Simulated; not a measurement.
**Run report: C₂H₅NO, molecular dynamics (part 1 of 4)**

System: C₂H₅NO, SMILES CNC=O.
Method: RKS revPBE-D4/def2-SVP.

It belongs to a series of runs on one base structure; here: dynamics from the start. Figures and captions count atoms from 1; the log counts them from 0 in places.

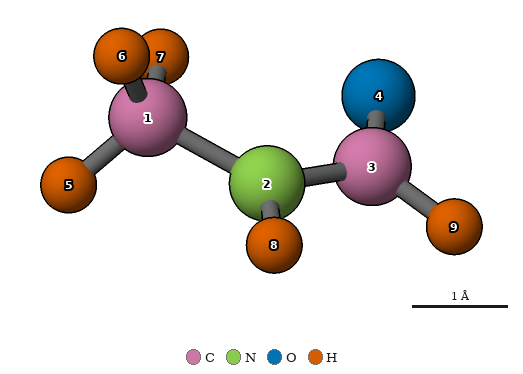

Fig. 1: The input geometry (ball-and-stick view, seen at a tilt; atoms are numbered from 1 in the order of the input).

**The input**
```yaml
crystal:
  periodic: [false, false, false]
  atoms:
    - { symbol: C, position_ang: [-0.325909, 0.599704, -0.891165] }
    - { symbol: "N", position_ang: [-0.342431, -0.407756, 0.155853] }
    - { symbol: C, position_ang: [0.671672, -0.550455, 1.069688] }
    - { symbol: O, position_ang: [1.688183, 0.131319, 1.116299] }
    - { symbol: H, position_ang: [-0.365659, 0.141228, -1.902521] }
    - { symbol: H, position_ang: [-1.175287, 1.309537, -0.792764] }
    - { symbol: H, position_ang: [0.621398, 1.161801, -0.790894] }
    - { symbol: H, position_ang: [-1.13997, -1.041135, 0.226186] }
    - { symbol: H, position_ang: [0.456503, -1.390443, 1.792318] }
basis:
  gaussian: { orbitals: def2-SVP }
hamiltonian:
  xc: revpbe
  dispersion: d4
md:
  timestep: 0.5
  n_steps: 300
  ensemble: nvt_langevin
  temperature: 1000.0
  initial_velocities: maxwell_boltzmann
  seed: 366409
  friction: 0.05
scf:
  lower_state_search: "off"
```

Hardware: 1 thread of Arm Neoverse V1, 24 GiB of memory available, shared host.

Command:
```bash
dft run input.yaml --threads 1 --pin off --max-ram 2048MiB --backend cpu --events-out ev --progress --plain --runs-dir out
```

**Log**
```
Engine: dft, aarch64-unknown-linux-gnu
Functional definition: revPBE
  parameter kappa = 1.245
  parameter beta = 0.06672455060314922
  exchange = pbe_x(kappa = kappa, mu = beta*pi^2/3)
  correlation = pbe_c(beta = beta)
these checks for a lower state are left out or cut short: stability, starts, cluster_reference, orbital_swaps, neighbouring_geometries, increment
921 factors; their error is unknown
mean field evaluation 1: about -5679.4696 eV, gradient 5.9e1 eV
mean field evaluation 2: about -5656.9598 eV, gradient 1.2e2 eV
mean field evaluation 4: about -5686.7399 eV, gradient 1.1e1 eV
mean field evaluation 8: about -5686.9863 eV, gradient 1.9e-1 eV
mean field evaluation 16: about -5686.9388 eV, gradient 1.0e-4 eV
mean field -5686.93878497 eV, -208.9911456022 hartree, gradient 4.9e-6 eV, S^2 0.000000; 0 other end points of the search recorded, 0 dependent functions left out
the calculation of the forces begins
reference -5686.93881972 eV, -208.9911468793 hartree; 16, 16 occupied and 65, 65 virtual orbitals, 921 factors
md step     0: t =     0.00 fs  T =   888.9 K  F+E_penalty+E_count = -5687.41002540 eV  E_kin = 1.034080 eV  (18 SCF iters)
these checks for a lower state are left out or cut short: stability, starts, cluster_reference, orbital_swaps, neighbouring_geometries, increment
921 factors; their error is unknown
mean field -5686.91904392 eV, -208.9904201317 hartree, gradient 2.8e-6 eV, S^2 0.000000; 0 other end points of the search recorded, 0 dependent functions left out
the calculation of the forces begins
reference -5686.91907872 eV, -208.9904214109 hartree; 16, 16 occupied and 65, 65 virtual orbitals, 921 factors
md step     1: t =     0.50 fs  T =   843.2 K  F+E_penalty+E_count = -5687.39073489 eV  E_kin = 0.980902 eV  (22 SCF iters, 3 dispersion substeps)
[... from here on the SCF iterations and repeated set-up lines of each step are left out, up to the last step ...]
md step     2: t =     1.00 fs  T =   806.1 K  F+E_penalty+E_count = -5687.33579420 eV  E_kin = 0.937727 eV  (22 SCF iters, 3 dispersion substeps)
md step     3: t =     1.50 fs  T =   777.4 K  F+E_penalty+E_count = -5687.24693387 eV  E_kin = 0.904407 eV  (22 SCF iters, 3 dispersion substeps)
md step     4: t =     2.00 fs  T =   740.5 K  F+E_penalty+E_count = -5687.12628611 eV  E_kin = 0.861404 eV  (22 SCF iters, 3 dispersion substeps)
md step     5: t =     2.50 fs  T =   698.6 K  F+E_penalty+E_count = -5686.99910394 eV  E_kin = 0.812677 eV  (22 SCF iters, 3 dispersion substeps)
md step     6: t =     3.00 fs  T =   692.1 K  F+E_penalty+E_count = -5686.89019827 eV  E_kin = 0.805091 eV  (22 SCF iters, 3 dispersion substeps)
md step     7: t =     3.50 fs  T =   680.8 K  F+E_penalty+E_count = -5686.80350041 eV  E_kin = 0.792006 eV  (21 SCF iters, 3 dispersion substeps)
md step     8: t =     4.00 fs  T =   778.7 K  F+E_penalty+E_count = -5686.74806984 eV  E_kin = 0.905897 eV  (22 SCF iters, 3 dispersion substeps)
md step     9: t =     4.50 fs  T =   793.3 K  F+E_penalty+E_count = -5686.71608362 eV  E_kin = 0.922870 eV  (22 SCF iters, 3 dispersion substeps)
md step    10: t =     5.00 fs  T =   949.7 K  F+E_penalty+E_count = -5686.69268790 eV  E_kin = 1.104788 eV  (22 SCF iters, 3 dispersion substeps)
md step    11: t =     5.50 fs  T =   914.1 K  F+E_penalty+E_count = -5686.66466163 eV  E_kin = 1.063436 eV  (22 SCF iters, 3 dispersion substeps)
md step    12: t =     6.00 fs  T =   894.7 K  F+E_penalty+E_count = -5686.61965081 eV  E_kin = 1.040860 eV  (22 SCF iters, 3 dispersion substeps)
md step    13: t =     6.50 fs  T =   805.4 K  F+E_penalty+E_count = -5686.56077737 eV  E_kin = 0.937004 eV  (22 SCF iters, 3 dispersion substeps)
md step    14: t =     7.00 fs  T =   957.9 K  F+E_penalty+E_count = -5686.48133628 eV  E_kin = 1.114319 eV  (22 SCF iters, 3 dispersion substeps)
md step    15: t =     7.50 fs  T =   970.0 K  F+E_penalty+E_count = -5686.37940595 eV  E_kin = 1.128446 eV  (22 SCF iters, 3 dispersion substeps)
md step    16: t =     8.00 fs  T =   948.9 K  F+E_penalty+E_count = -5686.29535599 eV  E_kin = 1.103845 eV  (22 SCF iters, 3 dispersion substeps)
md step    17: t =     8.50 fs  T =  1125.6 K  F+E_penalty+E_count = -5686.24302271 eV  E_kin = 1.309412 eV  (22 SCF iters, 3 dispersion substeps)
md step    18: t =     9.00 fs  T =  1218.4 K  F+E_penalty+E_count = -5686.24907998 eV  E_kin = 1.417468 eV  (22 SCF iters, 3 dispersion substeps)
md step    19: t =     9.50 fs  T =  1271.6 K  F+E_penalty+E_count = -5686.32535125 eV  E_kin = 1.479249 eV  (22 SCF iters, 3 dispersion substeps)
md step    20: t =    10.00 fs  T =  1562.9 K  F+E_penalty+E_count = -5686.42695579 eV  E_kin = 1.818172 eV  (22 SCF iters, 3 dispersion substeps)
md step    21: t =    10.50 fs  T =  1555.8 K  F+E_penalty+E_count = -5686.48980851 eV  E_kin = 1.809959 eV  (22 SCF iters, 3 dispersion substeps)
md step    22: t =    11.00 fs  T =  1545.0 K  F+E_penalty+E_count = -5686.47733452 eV  E_kin = 1.797314 eV  (22 SCF iters, 3 dispersion substeps)
md step    23: t =    11.50 fs  T =  1509.0 K  F+E_penalty+E_count = -5686.40762167 eV  E_kin = 1.755507 eV  (22 SCF iters, 3 dispersion substeps)
md step    24: t =    12.00 fs  T =  1471.1 K  F+E_penalty+E_count = -5686.32927575 eV  E_kin = 1.711365 eV  (22 SCF iters, 3 dispersion substeps)
md step    25: t =    12.50 fs  T =  1280.5 K  F+E_penalty+E_count = -5686.26396548 eV  E_kin = 1.489642 eV  (22 SCF iters, 3 dispersion substeps)
md step    26: t =    13.00 fs  T =  1303.3 K  F+E_penalty+E_count = -5686.23997321 eV  E_kin = 1.516128 eV  (23 SCF iters, 3 dispersion substeps)
md step    27: t =    13.50 fs  T =  1447.1 K  F+E_penalty+E_count = -5686.26859909 eV  E_kin = 1.683453 eV  (23 SCF iters, 3 dispersion substeps)
md step    28: t =    14.00 fs  T =  1566.4 K  F+E_penalty+E_count = -5686.32337842 eV  E_kin = 1.822222 eV  (23 SCF iters, 3 dispersion substeps)
md step    29: t =    14.50 fs  T =  1605.7 K  F+E_penalty+E_count = -5686.36904316 eV  E_kin = 1.867961 eV  (22 SCF iters, 3 dispersion substeps)
md step    30: t =    15.00 fs  T =  1555.9 K  F+E_penalty+E_count = -5686.39266980 eV  E_kin = 1.810003 eV  (23 SCF iters, 3 dispersion substeps)
md step    31: t =    15.50 fs  T =  1644.7 K  F+E_penalty+E_count = -5686.40283792 eV  E_kin = 1.913293 eV  (23 SCF iters, 3 dispersion substeps)
md step    32: t =    16.00 fs  T =  1767.0 K  F+E_penalty+E_count = -5686.37030746 eV  E_kin = 2.055581 eV  (23 SCF iters, 3 dispersion substeps)
md step    33: t =    16.50 fs  T =  1640.3 K  F+E_penalty+E_count = -5686.30240639 eV  E_kin = 1.908189 eV  (23 SCF iters, 3 dispersion substeps)
md step    34: t =    17.00 fs  T =  1535.5 K  F+E_penalty+E_count = -5686.25318394 eV  E_kin = 1.786272 eV  (23 SCF iters, 3 dispersion substeps)
md step    35: t =    17.50 fs  T =  1585.7 K  F+E_penalty+E_count = -5686.28059151 eV  E_kin = 1.844665 eV  (22 SCF iters, 3 dispersion substeps)
md step    36: t =    18.00 fs  T =  1789.2 K  F+E_penalty+E_count = -5686.42459741 eV  E_kin = 2.081470 eV  (22 SCF iters, 3 dispersion substeps)
md step    37: t =    18.50 fs  T =  1781.1 K  F+E_penalty+E_count = -5686.60869729 eV  E_kin = 2.072004 eV  (21 SCF iters, 3 dispersion substeps)
md step    38: t =    19.00 fs  T =  1766.7 K  F+E_penalty+E_count = -5686.71076033 eV  E_kin = 2.055323 eV  (22 SCF iters, 3 dispersion substeps)
md step    39: t =    19.50 fs  T =  1641.7 K  F+E_penalty+E_count = -5686.68705569 eV  E_kin = 1.909827 eV  (21 SCF iters, 3 dispersion substeps)
md step    40: t =    20.00 fs  T =  1483.3 K  F+E_penalty+E_count = -5686.56131401 eV  E_kin = 1.725624 eV  (22 SCF iters, 3 dispersion substeps)
md step    41: t =    20.50 fs  T =  1213.0 K  F+E_penalty+E_count = -5686.39108570 eV  E_kin = 1.411151 eV  (22 SCF iters, 3 dispersion substeps)
md step    42: t =    21.00 fs  T =   893.5 K  F+E_penalty+E_count = -5686.24165707 eV  E_kin = 1.039410 eV  (22 SCF iters, 3 dispersion substeps)
md step    43: t =    21.50 fs  T =   868.7 K  F+E_penalty+E_count = -5686.12606821 eV  E_kin = 1.010542 eV  (23 SCF iters, 3 dispersion substeps)
md step    44: t =    22.00 fs  T =   659.2 K  F+E_penalty+E_count = -5686.03956597 eV  E_kin = 0.766882 eV  (22 SCF iters, 3 dispersion substeps)
md step    45: t =    22.50 fs  T =   643.2 K  F+E_penalty+E_count = -5686.01136791 eV  E_kin = 0.748203 eV  (22 SCF iters, 3 dispersion substeps)
md step    46: t =    23.00 fs  T =   699.4 K  F+E_penalty+E_count = -5686.03521432 eV  E_kin = 0.813650 eV  (22 SCF iters, 3 dispersion substeps)
md step    47: t =    23.50 fs  T =   740.7 K  F+E_penalty+E_count = -5686.09350139 eV  E_kin = 0.861696 eV  (23 SCF iters, 3 dispersion substeps)
md step    48: t =    24.00 fs  T =   820.9 K  F+E_penalty+E_count = -5686.18419663 eV  E_kin = 0.954957 eV  (22 SCF iters, 3 dispersion substeps)
md step    49: t =    24.50 fs  T =   873.7 K  F+E_penalty+E_count = -5686.28668351 eV  E_kin = 1.016374 eV  (22 SCF iters, 3 dispersion substeps)
md step    50: t =    25.00 fs  T =  1076.4 K  F+E_penalty+E_count = -5686.36679712 eV  E_kin = 1.252206 eV  (22 SCF iters, 3 dispersion substeps)
md step    51: t =    25.50 fs  T =  1205.8 K  F+E_penalty+E_count = -5686.40953883 eV  E_kin = 1.402734 eV  (23 SCF iters, 3 dispersion substeps)
md step    52: t =    26.00 fs  T =  1280.0 K  F+E_penalty+E_count = -5686.39816521 eV  E_kin = 1.489084 eV  (22 SCF iters, 3 dispersion substeps)
md step    53: t =    26.50 fs  T =  1120.7 K  F+E_penalty+E_count = -5686.32436925 eV  E_kin = 1.303758 eV  (22 SCF iters, 3 dispersion substeps)
md step    54: t =    27.00 fs  T =  1176.4 K  F+E_penalty+E_count = -5686.23495140 eV  E_kin = 1.368551 eV  (22 SCF iters, 3 dispersion substeps)
md step    55: t =    27.50 fs  T =   984.4 K  F+E_penalty+E_count = -5686.17264376 eV  E_kin = 1.145220 eV  (21 SCF iters, 3 dispersion substeps)
md step    56: t =    28.00 fs  T =   887.5 K  F+E_penalty+E_count = -5686.16136009 eV  E_kin = 1.032507 eV  (22 SCF iters, 3 dispersion substeps)
md step    57: t =    28.50 fs  T =   902.9 K  F+E_penalty+E_count = -5686.24271074 eV  E_kin = 1.050364 eV  (22 SCF iters, 3 dispersion substeps)
md step    58: t =    29.00 fs  T =   974.1 K  F+E_penalty+E_count = -5686.37783956 eV  E_kin = 1.133263 eV  (22 SCF iters, 3 dispersion substeps)
md step    59: t =    29.50 fs  T =  1136.6 K  F+E_penalty+E_count = -5686.50368547 eV  E_kin = 1.322217 eV  (21 SCF iters, 3 dispersion substeps)
md step    60: t =    30.00 fs  T =  1131.6 K  F+E_penalty+E_count = -5686.57340470 eV  E_kin = 1.316475 eV  (22 SCF iters, 3 dispersion substeps)
md step    61: t =    30.50 fs  T =   988.7 K  F+E_penalty+E_count = -5686.56298532 eV  E_kin = 1.150138 eV  (23 SCF iters, 3 dispersion substeps)
md step    62: t =    31.00 fs  T =   920.5 K  F+E_penalty+E_count = -5686.47971320 eV  E_kin = 1.070911 eV  (22 SCF iters, 3 dispersion substeps)
md step    63: t =    31.50 fs  T =   693.4 K  F+E_penalty+E_count = -5686.36049281 eV  E_kin = 0.806675 eV  (22 SCF iters, 3 dispersion substeps)
md step    64: t =    32.00 fs  T =   694.4 K  F+E_penalty+E_count = -5686.25352411 eV  E_kin = 0.807857 eV  (23 SCF iters, 3 dispersion substeps)
md step    65: t =    32.50 fs  T =   652.4 K  F+E_penalty+E_count = -5686.17143450 eV  E_kin = 0.759008 eV  (23 SCF iters, 3 dispersion substeps)
md step    66: t =    33.00 fs  T =   648.5 K  F+E_penalty+E_count = -5686.12060843 eV  E_kin = 0.754482 eV  (23 SCF iters, 3 dispersion substeps)
md step    67: t =    33.50 fs  T =   666.1 K  F+E_penalty+E_count = -5686.11376099 eV  E_kin = 0.774907 eV  (23 SCF iters, 3 dispersion substeps)
md step    68: t =    34.00 fs  T =   650.1 K  F+E_penalty+E_count = -5686.14698954 eV  E_kin = 0.756253 eV  (23 SCF iters, 3 dispersion substeps)
md step    69: t =    34.50 fs  T =   944.3 K  F+E_penalty+E_count = -5686.19320737 eV  E_kin = 1.098562 eV  (23 SCF iters, 3 dispersion substeps)
md step    70: t =    35.00 fs  T =   929.1 K  F+E_penalty+E_count = -5686.24843010 eV  E_kin = 1.080814 eV  (23 SCF iters, 3 dispersion substeps)
md step    71: t =    35.50 fs  T =  1002.7 K  F+E_penalty+E_count = -5686.31177626 eV  E_kin = 1.166535 eV  (22 SCF iters, 3 dispersion substeps)
md step    72: t =    36.00 fs  T =  1091.6 K  F+E_penalty+E_count = -5686.37069535 eV  E_kin = 1.269868 eV  (23 SCF iters, 3 dispersion substeps)
md step    73: t =    36.50 fs  T =  1051.7 K  F+E_penalty+E_count = -5686.42290361 eV  E_kin = 1.223481 eV  (22 SCF iters, 3 dispersion substeps)
md step    74: t =    37.00 fs  T =   984.9 K  F+E_penalty+E_count = -5686.46686279 eV  E_kin = 1.145738 eV  (22 SCF iters, 3 dispersion substeps)
md step    75: t =    37.50 fs  T =   920.0 K  F+E_penalty+E_count = -5686.48595677 eV  E_kin = 1.070320 eV  (22 SCF iters, 3 dispersion substeps)
md step    76: t =    38.00 fs  T =   897.1 K  F+E_penalty+E_count = -5686.48950310 eV  E_kin = 1.043612 eV  (22 SCF iters, 3 dispersion substeps)
md step    77: t =    38.50 fs  T =   925.0 K  F+E_penalty+E_count = -5686.47274864 eV  E_kin = 1.076148 eV  (21 SCF iters, 3 dispersion substeps)
md step    78: t =    39.00 fs  T =   871.9 K  F+E_penalty+E_count = -5686.40749914 eV  E_kin = 1.014307 eV  (21 SCF iters, 3 dispersion substeps)
md step    79: t =    39.50 fs  T =   861.6 K  F+E_penalty+E_count = -5686.27681675 eV  E_kin = 1.002355 eV  (22 SCF iters, 3 dispersion substeps)
md step    80: t =    40.00 fs  T =   753.4 K  F+E_penalty+E_count = -5686.11209267 eV  E_kin = 0.876418 eV  (22 SCF iters, 3 dispersion substeps)
md step    81: t =    40.50 fs  T =   544.2 K  F+E_penalty+E_count = -5685.96348796 eV  E_kin = 0.633082 eV  (22 SCF iters, 3 dispersion substeps)
md step    82: t =    41.00 fs  T =   506.4 K  F+E_penalty+E_count = -5685.86494132 eV  E_kin = 0.589119 eV  (22 SCF iters, 3 dispersion substeps)
md step    83: t =    41.50 fs  T =   576.7 K  F+E_penalty+E_count = -5685.82135712 eV  E_kin = 0.670854 eV  (22 SCF iters, 3 dispersion substeps)
md step    84: t =    42.00 fs  T =   598.9 K  F+E_penalty+E_count = -5685.83130914 eV  E_kin = 0.696685 eV  (21 SCF iters, 3 dispersion substeps)
md step    85: t =    42.50 fs  T =   588.4 K  F+E_penalty+E_count = -5685.89230292 eV  E_kin = 0.684529 eV  (22 SCF iters, 3 dispersion substeps)
md step    86: t =    43.00 fs  T =   755.2 K  F+E_penalty+E_count = -5685.98662822 eV  E_kin = 0.878498 eV  (22 SCF iters, 3 dispersion substeps)
md step    87: t =    43.50 fs  T =   893.2 K  F+E_penalty+E_count = -5686.08254035 eV  E_kin = 1.039121 eV  (23 SCF iters, 3 dispersion substeps)
md step    88: t =    44.00 fs  T =   927.0 K  F+E_penalty+E_count = -5686.14560016 eV  E_kin = 1.078426 eV  (23 SCF iters, 3 dispersion substeps)
md step    89: t =    44.50 fs  T =   822.4 K  F+E_penalty+E_count = -5686.15922446 eV  E_kin = 0.956698 eV  (23 SCF iters, 3 dispersion substeps)
md step    90: t =    45.00 fs  T =   959.4 K  F+E_penalty+E_count = -5686.15789320 eV  E_kin = 1.116136 eV  (22 SCF iters, 3 dispersion substeps)
md step    91: t =    45.50 fs  T =   915.3 K  F+E_penalty+E_count = -5686.17285511 eV  E_kin = 1.064817 eV  (22 SCF iters, 3 dispersion substeps)
md step    92: t =    46.00 fs  T =   937.2 K  F+E_penalty+E_count = -5686.21852176 eV  E_kin = 1.090294 eV  (23 SCF iters, 3 dispersion substeps)
md step    93: t =    46.50 fs  T =  1031.4 K  F+E_penalty+E_count = -5686.28141710 eV  E_kin = 1.199890 eV  (23 SCF iters, 3 dispersion substeps)
md step    94: t =    47.00 fs  T =  1085.1 K  F+E_penalty+E_count = -5686.34640197 eV  E_kin = 1.262363 eV  (23 SCF iters, 3 dispersion substeps)
md step    95: t =    47.50 fs  T =  1103.2 K  F+E_penalty+E_count = -5686.40153646 eV  E_kin = 1.283369 eV  (22 SCF iters, 3 dispersion substeps)
md step    96: t =    48.00 fs  T =   950.9 K  F+E_penalty+E_count = -5686.43631554 eV  E_kin = 1.106262 eV  (23 SCF iters, 3 dispersion substeps)
md step    97: t =    48.50 fs  T =   895.7 K  F+E_penalty+E_count = -5686.47555472 eV  E_kin = 1.042059 eV  (23 SCF iters, 3 dispersion substeps)
md step    98: t =    49.00 fs  T =   788.4 K  F+E_penalty+E_count = -5686.53925366 eV  E_kin = 0.917222 eV  (23 SCF iters, 3 dispersion substeps)
md step    99: t =    49.50 fs  T =   774.9 K  F+E_penalty+E_count = -5686.62411183 eV  E_kin = 0.901457 eV  (23 SCF iters, 3 dispersion substeps)
md step   100: t =    50.00 fs  T =   724.7 K  F+E_penalty+E_count = -5686.70562898 eV  E_kin = 0.843066 eV  (23 SCF iters, 3 dispersion substeps)
md step   101: t =    50.50 fs  T =   866.5 K  F+E_penalty+E_count = -5686.74961041 eV  E_kin = 1.008007 eV  (23 SCF iters, 3 dispersion substeps)
md step   102: t =    51.00 fs  T =   906.7 K  F+E_penalty+E_count = -5686.73786983 eV  E_kin = 1.054775 eV  (21 SCF iters, 3 dispersion substeps)
md step   103: t =    51.50 fs  T =   939.2 K  F+E_penalty+E_count = -5686.68713292 eV  E_kin = 1.092650 eV  (22 SCF iters, 3 dispersion substeps)
md step   104: t =    52.00 fs  T =   778.2 K  F+E_penalty+E_count = -5686.61599369 eV  E_kin = 0.905359 eV  (22 SCF iters, 3 dispersion substeps)
md step   105: t =    52.50 fs  T =   659.7 K  F+E_penalty+E_count = -5686.54751749 eV  E_kin = 0.767411 eV  (22 SCF iters, 3 dispersion substeps)
md step   106: t =    53.00 fs  T =   599.7 K  F+E_penalty+E_count = -5686.50128129 eV  E_kin = 0.697607 eV  (22 SCF iters, 3 dispersion substeps)
md step   107: t =    53.50 fs  T =   625.1 K  F+E_penalty+E_count = -5686.49323549 eV  E_kin = 0.727239 eV  (22 SCF iters, 3 dispersion substeps)
md step   108: t =    54.00 fs  T =   699.0 K  F+E_penalty+E_count = -5686.51477826 eV  E_kin = 0.813144 eV  (22 SCF iters, 3 dispersion substeps)
md step   109: t =    54.50 fs  T =   592.1 K  F+E_penalty+E_count = -5686.55306587 eV  E_kin = 0.688785 eV  (22 SCF iters, 3 dispersion substeps)
md step   110: t =    55.00 fs  T =   519.1 K  F+E_penalty+E_count = -5686.60511244 eV  E_kin = 0.603852 eV  (21 SCF iters, 3 dispersion substeps)
md step   111: t =    55.50 fs  T =   611.6 K  F+E_penalty+E_count = -5686.66874504 eV  E_kin = 0.711551 eV  (21 SCF iters, 3 dispersion substeps)
md step   112: t =    56.00 fs  T =   675.6 K  F+E_penalty+E_count = -5686.72851595 eV  E_kin = 0.786003 eV  (23 SCF iters, 3 dispersion substeps)
md step   113: t =    56.50 fs  T =   738.0 K  F+E_penalty+E_count = -5686.76331300 eV  E_kin = 0.858520 eV  (23 SCF iters, 3 dispersion substeps)
md step   114: t =    57.00 fs  T =   748.2 K  F+E_penalty+E_count = -5686.77148455 eV  E_kin = 0.870425 eV  (23 SCF iters, 3 dispersion substeps)
md step   115: t =    57.50 fs  T =   795.1 K  F+E_penalty+E_count = -5686.76462705 eV  E_kin = 0.924988 eV  (23 SCF iters, 3 dispersion substeps)
md step   116: t =    58.00 fs  T =   712.9 K  F+E_penalty+E_count = -5686.75844428 eV  E_kin = 0.829380 eV  (23 SCF iters, 3 dispersion substeps)
md step   117: t =    58.50 fs  T =   845.9 K  F+E_penalty+E_count = -5686.76954978 eV  E_kin = 0.984114 eV  (23 SCF iters, 3 dispersion substeps)
md step   118: t =    59.00 fs  T =   908.9 K  F+E_penalty+E_count = -5686.81369378 eV  E_kin = 1.057361 eV  (23 SCF iters, 3 dispersion substeps)
md step   119: t =    59.50 fs  T =   943.4 K  F+E_penalty+E_count = -5686.88862184 eV  E_kin = 1.097501 eV  (23 SCF iters, 3 dispersion substeps)
md step   120: t =    60.00 fs  T =   996.3 K  F+E_penalty+E_count = -5686.96015781 eV  E_kin = 1.159026 eV  (23 SCF iters, 3 dispersion substeps)
md step   121: t =    60.50 fs  T =   950.1 K  F+E_penalty+E_count = -5687.00523156 eV  E_kin = 1.105299 eV  (23 SCF iters, 3 dispersion substeps)
md step   122: t =    61.00 fs  T =   964.7 K  F+E_penalty+E_count = -5687.02084253 eV  E_kin = 1.122323 eV  (23 SCF iters, 3 dispersion substeps)
md step   123: t =    61.50 fs  T =  1118.6 K  F+E_penalty+E_count = -5687.01604849 eV  E_kin = 1.301321 eV  (23 SCF iters, 3 dispersion substeps)
md step   124: t =    62.00 fs  T =  1171.7 K  F+E_penalty+E_count = -5687.00070936 eV  E_kin = 1.363047 eV  (23 SCF iters, 3 dispersion substeps)
md step   125: t =    62.50 fs  T =  1108.8 K  F+E_penalty+E_count = -5686.96100060 eV  E_kin = 1.289915 eV  (23 SCF iters, 3 dispersion substeps)
md step   126: t =    63.00 fs  T =  1209.8 K  F+E_penalty+E_count = -5686.90463101 eV  E_kin = 1.407407 eV  (22 SCF iters, 3 dispersion substeps)
md step   127: t =    63.50 fs  T =  1153.6 K  F+E_penalty+E_count = -5686.83226610 eV  E_kin = 1.342011 eV  (23 SCF iters, 3 dispersion substeps)
```

Time and hardware: the revPBE-D4/def2-SVP dynamics run behind this (9 atoms in its input) needed 6.9 min (wall time) on one thread of Arm Neoverse V1. The machine was shared, so the time is rough. The program was a development build.
